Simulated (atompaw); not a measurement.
Input of atompaw 4.2.0.5:

```
No 102
LDA-PW scalarrelativistic loggrid 2001 logderivrange -8 5 326
7 7 6 5 0 0
7 0 1
7 1 0
6 2 1
5 3 13
0 0 0
c
c
c
c
c
v
v
c
c
c
c
v
v
c
c
c
v
c
c
2
2.40 2.30 2.35 2.12
n
n
y
1.35
n
custom rrkj gramschmidtortho gaussian
3 -0.5 ultrasoft
1.55
1.90
1.95
2.40
2.40
2.40
```

Command:
```bash
atompaw < No.input > No.log
```

Functional and relativity: LDA (PW92), scalar-relativistic.

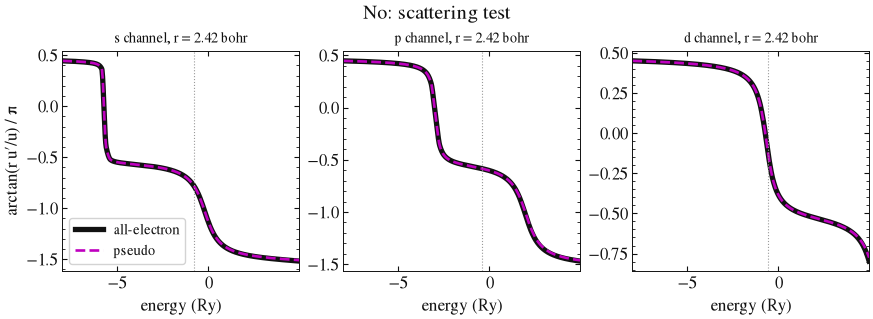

Unwrapped phase arctan(r u′/u) in units of π against energy, all-electron (solid) and pseudo (dashed); the pseudo phase is matched to the all-electron one at the reference energy. Here u = r R(r). A near-vertical step is a level narrower than the spacing of the points behind the curves. The dotted line marks the reference energy of the channel.

**Which channel departs first above its reference energy?**

The p channel: its phase error passes 0.05 rad 2.3 Ry above its reference energy, against 5.4 Ry for d.

**Give the range of good agreement (0.05 rad in phase) for each channel.**

s: over the whole range drawn; p: up to about 1.9 Ry; d: up to about 4.9 Ry.

Time and hardware: the atompaw run behind this took 13 s on one thread (processor not recorded).
